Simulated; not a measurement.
Two G0W0 runs on Te2Pd (1T monolayer).

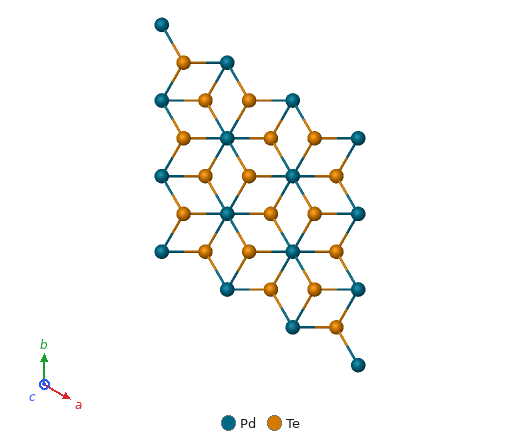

The structure (palladium blue, tellurium orange). 3×3×1 cells are drawn. Some periodic images of atoms are drawn too.

The cell holds 3 atoms: 1 Pd and 2 Te. Cell: a = 3.971 Å, b = 3.971 Å, c = 28.600 Å, α = 90.0°, β = 90.0°, γ = 120.0°. Vacuum lies along c.

```
Pd Te
1.0
     3.97104    0.00000    0.00000
    -1.98552    3.43902    0.00000
     0.00000    0.00000   28.60000
Pd Te
1 2
Cartesian
  0.0000 0.0000 14.3000
  0.0000 2.2927 15.6605
  1.9855 1.1463 12.9395
```

The structure was relaxed with PBEsol. The runs that relaxed it are not among those shown. Spin-orbit coupling is left out unless a run names it. PAW set soft_2, made with PBE.

The first (start PBEsol, 3×3×1 mesh, 241 empty bands, screening to 42 eV; 4 threads of Arm Neoverse V1, shared host) gave, on its mesh: starting gap 0.54 eV, G0W0 gap 1.14 eV, mean of 1 + 4πα/V (set by the cell height) 2.82, 14 s.

**Question.** The second changes mesh from 3×3×1 to 9×9×1. What does it give?

It gave: starting gap 0.23 eV, G0W0 gap 0.55 eV, mean of 1 + 4πα/V (set by the cell height) 7.39, 3.5 min. The G0W0 gap moves by −0.59 eV, −0.31 eV from the start and −0.28 eV from the correction. Σc changes by −0.30 eV at the valence top and +0.55 eV at the conduction bottom, and Σx − Vxc between them by −1.13 eV.

Limits: not at the basis limit; model gap, bands may invert with spin-orbit coupling; coarse mesh for a sheet; no spin polarisation; d states lean on the start; no spin-orbit coupling.

[Paths, hosts, dates, memory and timing lines, banners, echoed tables and standing remarks are left out of the program output.]

[Logs are printed without paths, hosts, clocks, repeated set-up lines and the standing remarks that a program may print on its own settings, such as how far it seeks lower states.]

[Runs of the session that timed out or met a known fault of the program may be left out.]

[Cells called generated may have been cut or substituted from an entry of the Crystallography Open Database or the Materials Project.]

[Hosts, paths, dates, database ids (printed as entryN), source tags and the programs' standing remarks are cut or masked in the printed files.]
